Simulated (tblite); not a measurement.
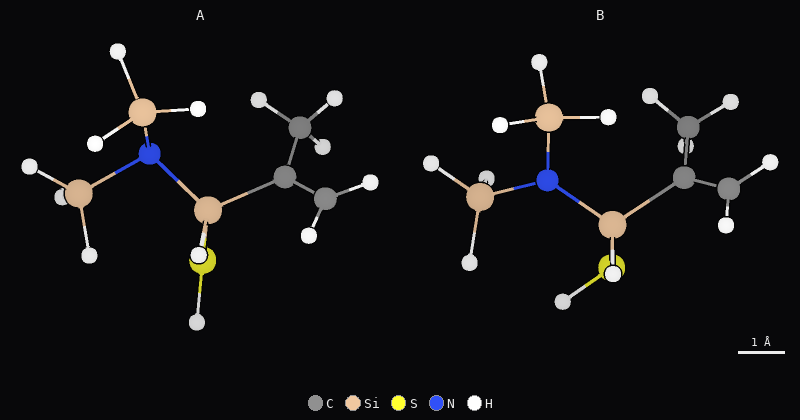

Two geometries of C3H13NSSi3, drawn at one scale. One is the start of a relaxation, the other its converged end. A ball-and-stick model, seen at a tilt.

These are results of GFN2-xTB geometry optimisation, gas phase (tblite), not measurements. 

### Which one is relaxed?

Structure B is the relaxed one. The atom that moves furthest after the best rigid fit is an H atom (0.88 Å). By element the largest moves are H 0.88 Å, N 0.75 Å, Si 0.39 Å, S 0.28 Å, C 0.28 Å. Among the contacts that change: H–S 1.413 → 1.321 Å, N–Si 1.798 → 1.750 Å, C–Si 1.838 → 1.882 Å, N–Si 1.782 → 1.739 Å. Bond angles that change, for instance: Si–N–Si 106.7° → 120.9°, Si–N–Si 107.0° → 118.8°, Si–S–H 106.5° → 96.5°. Among other motions, groups turn about S–Si by about 60°, C–C by about 30°. Over 143 geometry steps the energy falls by 96.3 kJ/mol.

Timing: the GFN2-xTB geometry optimisation behind this (21 atoms in its input) needed 3.1 s of wall time on one thread of Arm Neoverse N1, with a peak memory of 0.18 GiB. The host was shared with other jobs.
